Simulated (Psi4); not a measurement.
# Single-point calculation of PH3O

System: PH3O, SMILES O=[PH3].
Method: CCSD(T)/def2-TZVP, RHF (Psi4 1.11).

The geometry was optimised with PBEh-3c/def2-mSVP.

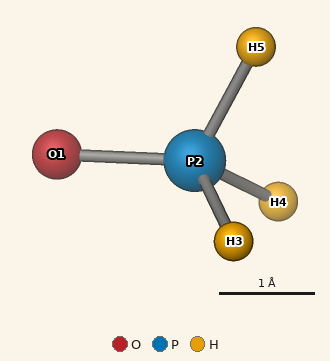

*The structure (ball-and-stick view, seen at a tilt; atoms are numbered from 1 in the order of the input).*

Bond lengths as drawn: H–P 1.41 Å and O–P 1.49 Å.

Input file (input.in):
```
memory 1600 MB

molecule {
  O     -2.65662990    -0.63176001     1.02451502
  P     -0.09980966    -0.02461935     0.03843892
  H      1.65183039     1.09156817     1.71913866
  H      1.38218348    -2.03706051    -0.90637312
  H      0.07326279     1.68055234    -2.01127331
  units bohr
  symmetry c1
}

set basis def2-TZVP
set scf_type pk
set num_frozen_docc 6

energy('ccsd(t)')
```

Launch command:
```bash
psi4 -i input.in -o input.out -n 1
```

Log:
```
Psi4 1.11 release

   => Loading Basis Set <=

    Name: DEF2-TZVP
    Role: ORBITAL
    Keyword: BASIS

         ---------------------------------------------------------
                                   SCF
                              RHF Reference
                        1 Threads,   1525 MiB Core
         ---------------------------------------------------------

  ==> Geometry <==

    Molecular point group: c1
    Full point group: C1

    Geometry (in Bohr), charge = 0, multiplicity = 1:

       Center              X                  Y                   Z               Mass
    ------------   -----------------  -----------------  -----------------  -----------------
         O           -1.807447449871    -0.429194425364     0.697068780190    15.994914619570
         P            0.749372790129     0.177946234636    -0.289007319810    30.973761998420
         H            2.501012840129     1.294133754636     1.391692420190     1.007825032230
         H            2.231365930129    -1.834494925364    -1.233819359810     1.007825032230
         H            0.922445240129     1.883117924636    -2.338719549810     1.007825032230

  Running in c1 symmetry.

  Rotational constants: A =      3.56513  B =      0.57158  C =      0.57158 [cm^-1]
  Rotational constants: A = 106879.79484  B =  17135.50553  C =  17135.46191 [MHz]
  Nuclear repulsion =   65.442968570244489

  Charge       = 0
  Multiplicity = 1
  Electrons    = 26
  Nalpha       = 13
  Nbeta        = 13

  ==> Algorithm <==

  SCF Algorithm Type is PK.
  DIIS enabled.
  MOM disabled.
  Fractional occupation disabled.
  Guess Type is SAD.
  Energy threshold   = 1.00e-08
  Density threshold  = 1.00e-08
  Integral threshold = 1.00e-12

  ==> Primary Basis <==

  Basis Set: DEF2-TZVP
    Blend: DEF2-TZVP
    Number of shells: 36
    Number of basis functions: 86
    Number of Cartesian functions: 96
    Spherical Harmonics?: true
    Max angular momentum: 3

  ==> Integral Setup <==

  Using in-core PK algorithm.
   Calculation information:
      Number of atoms:                   5
      Number of AO shells:              36
      Number of primitives:             65
      Number of atomic orbitals:        96
      Number of basis functions:        86

      Integral cutoff                 1.00e-12
      Number of threads:                 1

  Performing in-core PK
  Using 13998822 doubles for integral storage.
  We computed 216876 shell quartets total.
  Whereas there are 222111 unique shell quartets.

  ==> DiskJK: Disk-Based J/K Matrices <==

    J tasked:                  Yes
    K tasked:                  Yes
    wK tasked:                  No
    Memory [MiB]:             1144
    Schwarz Cutoff:          1E-12

  Minimum eigenvalue in the overlap matrix is 2.8348592471E-03.
  Reciprocal condition number of the overlap matrix is 5.5261669389E-04.
    Using symmetric orthogonalization.

  ==> Pre-Iterations <==

  SCF Guess: Superposition of Atomic Densities via on-the-fly atomic UHF (no occupation information).

   -------------------------
    Irrep   Nso     Nmo
   -------------------------
     A         86      86
   -------------------------
    Total      86      86
   -------------------------

  ==> Iterations <==

                        Total Energy        Delta E     RMS |[F,P]|

   @RHF iter SAD:  -416.97037407445845   -4.16970e+02   0.00000e+00
   @RHF iter   1:  -417.24325549182538   -2.72881e-01   6.61234e-03 ADIIS/DIIS
   @RHF iter   2:  -417.30747313396546   -6.42176e-02   5.63351e-03 ADIIS/DIIS
   @RHF iter   3:  -417.39288039038331   -8.54073e-02   5.28222e-04 ADIIS/DIIS
   @RHF iter   4:  -417.39454486656632   -1.66448e-03   1.15962e-04 ADIIS/DIIS
   @RHF iter   5:  -417.39466972991971   -1.24863e-04   2.57233e-05 DIIS
   @RHF iter   6:  -417.39467620343180   -6.47351e-06   7.08536e-06 DIIS
   @RHF iter   7:  -417.39467674165337   -5.38222e-07   2.47218e-06 DIIS
   @RHF iter   8:  -417.39467681078992   -6.91365e-08   5.39105e-07 DIIS
   @RHF iter   9:  -417.39467681365630   -2.86639e-09   1.00736e-07 DIIS
   @RHF iter  10:  -417.39467681375857   -1.02261e-10   1.23678e-08 DIIS
   @RHF iter  11:  -417.39467681376033   -1.76215e-12   1.51446e-09 DIIS
  Energy and wave function converged.

  ==> Post-Iterations <==

    Orbital Energies [Eh]
    ---------------------

    Doubly Occupied:

       1A    -80.029176     2A    -20.510712     3A     -7.563858
       4A     -5.460839     5A     -5.460839     6A     -5.459447
       7A     -1.299096     8A     -0.862198     9A     -0.605331
      10A     -0.605328    11A     -0.563650    12A     -0.447928
      13A     -0.447927

    Virtual:

      14A      0.124491    15A      0.131531    16A      0.180461
      17A      0.180463    18A      0.269561    19A      0.269562
      20A      0.416978    21A      0.443038    22A      0.443038
      23A      0.461820    24A      0.487246    25A      0.487247
      26A      0.592752    27A      0.655788    28A      0.720020
      29A      0.720021    30A      0.791502    31A      0.791507
      32A      0.898263    33A      1.035546    34A      1.322160
      35A      1.358841    36A      1.358843    37A      1.398626
      38A      1.398628    39A      1.506026    40A      1.513171
      41A      1.513174    42A      1.573601    43A      1.665053
      44A      1.665054    45A      1.801429    46A      1.833584
      47A      1.833587    48A      1.932011    49A      1.932012
      50A      2.114692    51A      2.142668    52A      2.142679
      53A      2.206024    54A      2.307602    55A      2.307618
      56A      2.332213    57A      2.538264    58A      2.574201
      59A      2.574204    60A      2.722136    61A      2.888779
      62A      2.888793    63A      2.969916    64A      3.049067
      65A      3.049075    66A      3.294959    67A      3.294960
      68A      3.305487    69A      4.168176    70A      5.634906
      71A      5.641168    72A      5.743035    73A      5.743037
      74A      5.815507    75A      5.815508    76A      6.039941
      77A      6.864129    78A      6.864129    79A      7.198755
      80A      7.198755    81A      7.428597    82A      7.923495
      83A      7.923499    84A      8.463241    85A     15.977845
      86A     44.947072

    Final Occupation by Irrep:
              A
    DOCC [    13 ]
    NA   [    13 ]
    NB   [    13 ]

  @RHF Final Energy:  -417.39467681376033

   => Energetics <=

    Nuclear Repulsion Energy =             65.4429685702444885
    One-Electron Energy =                -707.0426298989752922
    Two-Electron Energy =                 224.2049845149704765
    Total Energy =                       -417.3946768137603271

Computation Completed

Properties will be evaluated at   0.000000,   0.000000,   0.000000 [a0]

Properties computed using the SCF density matrix

 Multipole Moments:

 ------------------------------------------------------------------------------------
     Multipole            Electronic (a.u.)      Nuclear  (a.u.)        Total (a.u.)
 ------------------------------------------------------------------------------------

 L = 1.  Multiply by 2.5417464519 to convert [e a0] to [Debye]
 Dipole X            :         -0.9454750            2.4358363            1.4903613
 Dipole Y            :         -0.2244887            0.5783949            0.3539062
 Dipole Z            :          0.3646222           -0.9394060           -0.5747838
 Magnitude           :                                                    1.6360938

 ------------------------------------------------------------------------------------

	total time  =          2 seconds =       0.03 minutes
 MINTS: Wrapper to libmints.

   Calculation information:
      Number of threads:                 1
      Number of atoms:                   5
      Number of AO shells:              36
      Number of SO shells:              36
      Number of primitives:             65
      Number of atomic orbitals:        96
      Number of basis functions:        86

      Number of irreps:                  1
      Integral cutoff                 1.00e-12
      Number of functions per irrep: [  86 ]

 OEINTS: Overlap, kinetic, potential, dipole, and quadrupole integrals
         stored in file 35.

      Computing two-electron integrals...done
      Computed 6622496 non-zero two-electron integrals.
        Stored in file 33.

	Wfn Parameters:
	--------------------
	Wavefunction         = CCSD_T
	Number of irreps     = 1
	Number of MOs        = 86
	Number of active MOs = 80
	AO-Basis             = NONE
	Semicanonical        = false
	Reference            = RHF
	Print Level          = 1

	IRREP	# MOs	# FZDC	# DOCC	# SOCC	# VIRT	# FZVR
	-----	-----	------	------	------	------	------
	 A	   86	    6	    7	    0	    73	    0
	Transforming integrals...
	IWL integrals will be deleted.
	(OO|OO)...
	Presorting SO-basis two-electron integrals.
	Sorting File: SO Ints (nn|nn) nbuckets = 1
	Constructing frozen core operators
	Starting first half-transformation.
	Sorting half-transformed integrals.
	First half integral transformation complete.
	Starting second half-transformation.
	Two-electron integral transformation complete.
	(OO|OV)...
	Starting second half-transformation.
	Two-electron integral transformation complete.
	(OO|VV)...
	Starting second half-transformation.
	Two-electron integral transformation complete.
	(OV|OO)...
	Starting first half-transformation.
	Sorting half-transformed integrals.
	First half integral transformation complete.
	Starting second half-transformation.
	Two-electron integral transformation complete.
	(OV|OV)...
	Starting second half-transformation.
	Two-electron integral transformation complete.
	(OV|VV)...
	Starting second half-transformation.
	Two-electron integral transformation complete.
	(VV|OO)...
	Starting first half-transformation.
	Sorting half-transformed integrals.
	First half integral transformation complete.
	Starting second half-transformation.
	Two-electron integral transformation complete.
	(VV|OV)...
	Starting second half-transformation.
	Two-electron integral transformation complete.
	(VV|VV)...
	Starting second half-transformation.
	Two-electron integral transformation complete.
	Frozen core energy     =   -438.03184000476881

	Size of irrep 0 of <ab|cd> integrals:     28.398 (MW) /    227.186 (MB)
	Total:                                    28.398 (MW) /    227.186 (MB)

	Size of irrep 0 of <ia|bc> integrals:      2.723 (MW) /     21.785 (MB)
	Total:                                     2.723 (MW) /     21.785 (MB)

	Size of irrep 0 of tijab amplitudes:       0.261 (MW) /      2.089 (MB)
	Total:                                     0.261 (MW) /      2.089 (MB)

	Nuclear Rep. energy          =     65.44296857024449
	SCF energy                   =   -417.39467681376033
	One-electron energy          =    -79.94869132261771
	Two-electron energy          =     35.14288594338125
	Reference energy             =   -417.39467681376078

	total time  =          4 seconds =       0.07 minutes
            **************************
            *                        *
            *        CCENERGY        *
            *                        *
            **************************

    Nuclear Rep. energy (wfn)     =   65.442968570244489
    SCF energy          (wfn)     = -417.394676813760327
    Reference energy    (file100) = -417.394676813760782

    Input parameters:
    -----------------
    Wave function   =     CCSD_T
    Reference wfn   =     RHF
    Brueckner       =     No
    Memory (Mbytes) =     1600.0
    Maxiter         =     50
    R_Convergence   =     1.0e-07
    E_Convergence   =     1.0e-06
    Restart         =     Yes
    DIIS            =     Yes
    AO Basis        =     NONE
    ABCD            =     NEW
    Cache Level     =     2
    Cache Type      =     LOW
    Print Level     =     1
    Num. of threads =     1
    # Amps to Print =     10
    Print MP2 Amps? =     No
    Analyze T2 Amps =     No
    Print Pair Ener =     No
    Local CC        =     No
    SCS-MP2         =     False
    SCSN-MP2        =     False
    SCS-CCSD        =     False

MP2 correlation energy -0.3951628551415187
                Solving CC Amplitude Equations
                ------------------------------
  Iter             Energy              RMS        T1Diag      D1Diag    New D1Diag    D2Diag
  ----     ---------------------    ---------   ----------  ----------  ----------   --------
     0        -0.395162855141519    0.000e+00    0.000000    0.000000    0.000000    0.130195
     1        -0.399539484371270    6.925e-02    0.012628    0.028297    0.028297    0.133374
     2        -0.411318752991872    2.603e-02    0.011831    0.026291    0.026291    0.140206
     3        -0.414847580040087    1.145e-02    0.014385    0.032336    0.032336    0.144004
     4        -0.414554936141233    2.533e-03    0.014879    0.033590    0.033590    0.144465
     5        -0.414612163039687    1.125e-03    0.015151    0.034325    0.034325    0.144608
     6        -0.414628021628216    3.067e-04    0.015217    0.034527    0.034527    0.144611
     7        -0.414619635225211    1.128e-04    0.015228    0.034568    0.034568    0.144599
     8        -0.414619264146849    3.548e-05    0.015231    0.034584    0.034584    0.144599
     9        -0.414619921331279    1.117e-05    0.015232    0.034588    0.034588    0.144600
    10        -0.414619215803539    4.621e-06    0.015232    0.034589    0.034589    0.144600
    11        -0.414619406994308    1.539e-06    0.015232    0.034589    0.034589    0.144600
    12        -0.414619330896468    5.640e-07    0.015232    0.034589    0.034589    0.144599
    13        -0.414619334791280    2.197e-07    0.015232    0.034589    0.034589    0.144599
    14        -0.414619340453089    7.085e-08    0.015232    0.034589    0.034589    0.144599

    Iterations converged.

    Largest TIA Amplitudes:
              3   2        -0.0208017225
              2   3        -0.0208010325
              6   2        -0.0196325500
              5   3        -0.0196325215
              4   6        -0.0122706501
              5  11        -0.0120082641
              6  10        -0.0120080561
              3  10        -0.0116837382
              2  11        -0.0116836981
              4   1         0.0115804783

    Largest TIjAb Amplitudes:
      6   6   2   2        -0.0242496133
      5   5   3   3        -0.0242489783
      4   4  19  19        -0.0222377289
      3   3   2   2        -0.0221862556
      2   2   3   3        -0.0221856308
      2   2  11  11        -0.0220189354
      3   3  10  10        -0.0220186559
      6   6  10  10        -0.0206370183
      5   5  11  11        -0.0206369067
      4   4   6   6        -0.0192833023

    SCF energy       (wfn)                    = -417.394676813760327
    Reference energy (file100)                = -417.394676813760782

    Opposite-spin MP2 correlation energy      =   -0.303852909135818
    Same-spin MP2 correlation energy          =   -0.091309946005700
    Singles MP2 correlation energy            =   -0.000000000000000
    MP2 correlation energy                    =   -0.395162855141519
      * MP2 total energy                      = -417.789839668902289

    Opposite-spin CCSD correlation energy     =   -0.332802210829892
    Same-spin CCSD correlation energy         =   -0.081817129623197
    Singles CCSD correlation energy           =    0.000000000000000
    CCSD correlation energy                   =   -0.414619340453089
      * CCSD total energy                     = -417.809296154213882

            **************************
            *                        *
            *        CCTRIPLES       *
            *                        *
            **************************

    Wave function   =    CCSD_T
    Reference wfn   =      RHF

    Nuclear Rep. energy (wfn)                =   65.442968570244489
    SCF energy          (wfn)                = -417.394676813760327
    Reference energy    (file100)            = -417.394676813760782
    CCSD energy         (file100)            =   -0.414619340453089
    Total CCSD energy   (file100)            = -417.809296154213882

    Number of ijk index combinations:               84
    Approx. words needed per explicit thread:         1556068
    Number of threads for explicit ijk threading:    1

    MKL num_threads set to 1 for explicit threading.

    (T) energy                                =   -0.015634317855423
      * CCSD(T) total energy                  = -417.824930472069298

    Psi4 run time: 0:00:14.28
```

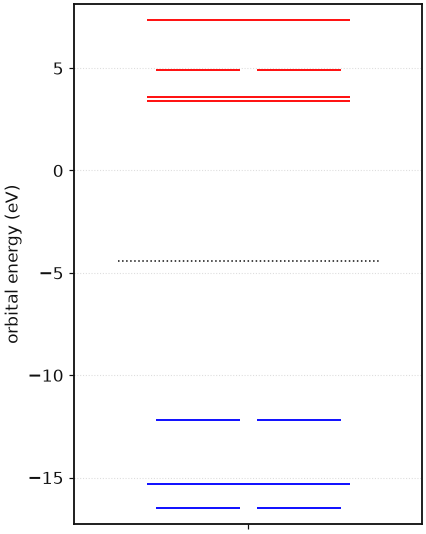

*Orbital energies near the frontier (SCF reference); the dotted line parts filled from empty levels, and levels within 0.02 eV of each other stand side by side.*

Highest filled −12.19 eV, lowest empty 3.39 eV, 15.58 eV apart.

Summary:

| quantity | value |
| --- | --- |
| outcome | converged |
| total energy | −417.824930 hartree |
| SCF energy | −417.394677 hartree |
| MP2 energy | −417.789840 hartree |
| CCSD energy | −417.809296 hartree |
| correlation energy | −0.430254 hartree |
| (T) correction | −0.015634 hartree |
| basis functions | 86 |
| T1 diagnostic | 0.015 |
| HOMO of the SCF reference | −12.19 eV |
| LUMO of the SCF reference | 3.39 eV |
| hardware | 1 thread of Intel Xeon (Sapphire Rapids), 16 GiB of memory available, shared host |
| wall time | 15 s |
| peak memory | 0.66 GiB |
